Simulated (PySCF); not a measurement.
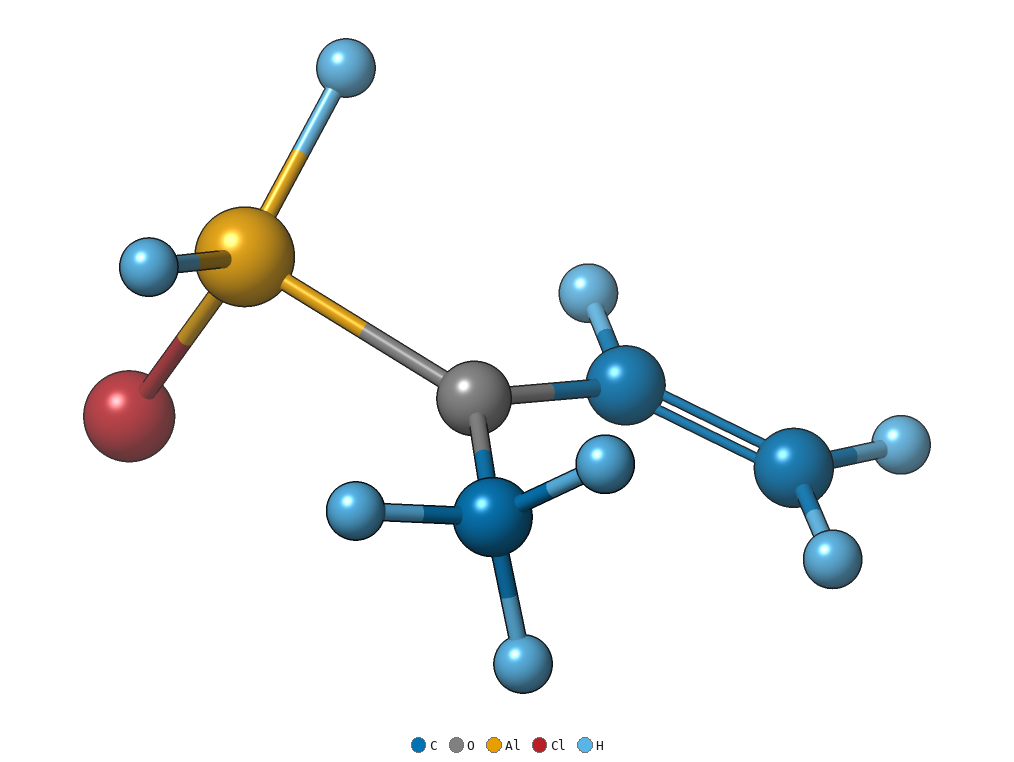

Computed geometry: GFN2-xTB optimisation. No frequency run is at hand to confirm it as a minimum. Method: CAM-B3LYP/def2-SVPD, gas phase (PySCF 2.14.0). Excitations: vertical, linear response.

Q: Estimate the HOMO energy (Kohn–Sham orbital).

A: −8.98 eV.

Q: Estimate the HOMO–LUMO gap.

A: 9.74 eV.

Q: Estimate the dipole moment.

A: 5.40 D.

Q: Give the lowest vertical singlet excitation at this level.

A: 6.97 eV.

The geometry is semi-empirical. Around Al such bond lengths and angles can be off by a tenth of an ångström or more and by several degrees, and values that hang on the shape move with them.

The TDDFT CAM-B3LYP/def2-SVPD run behind this (14 atoms in its input) needed 77 s on one thread of AMD EPYC, with a peak memory of 0.89 GiB. The host was shared with other jobs, which can slow a run.
